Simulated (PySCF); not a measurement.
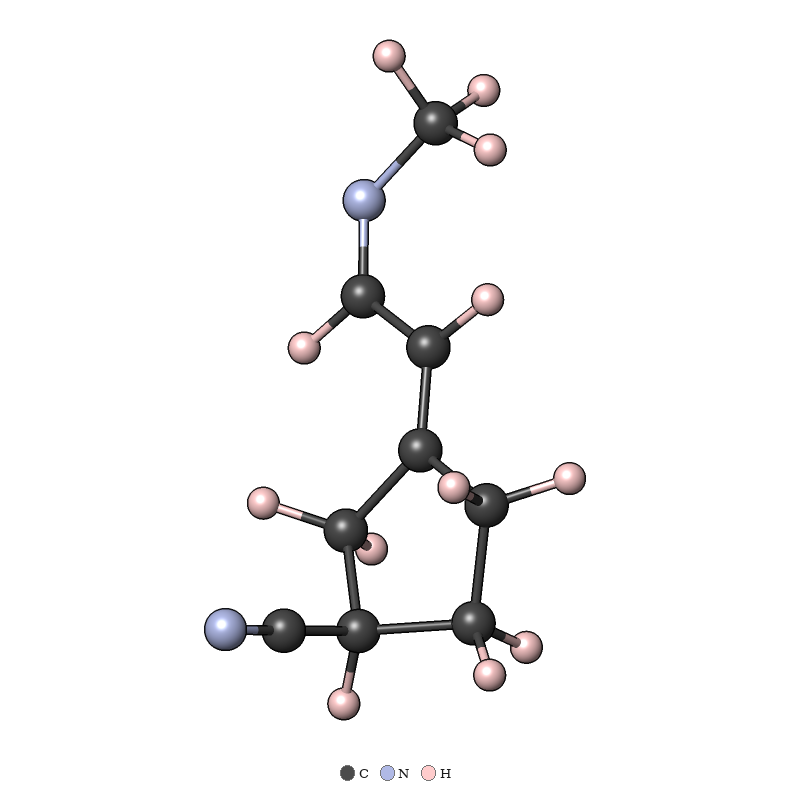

The picture comes from a calculation with PySCF.

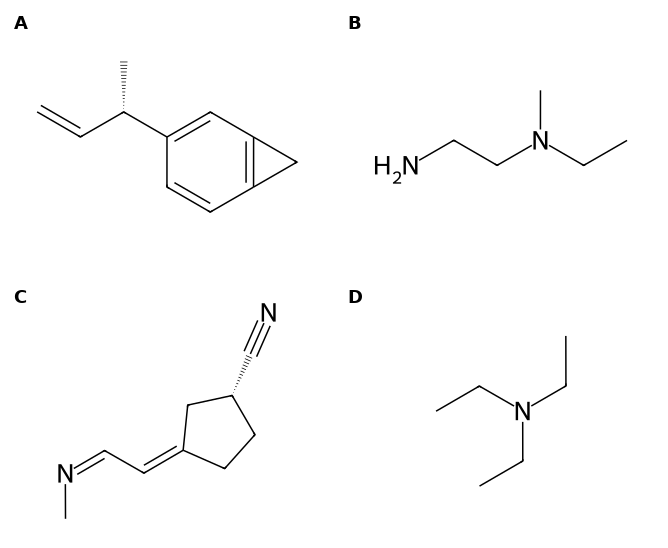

**The first picture shows one of the molecules drawn in the second. Which?**

C, `C/N=C\C=C1\CC[C@@H](C#N)C1`.

Time and hardware: 4 timed runs behind this (inputs of 21 to 23 atoms) took 2.1 to 13 min of wall time each, on one thread (processor not recorded).
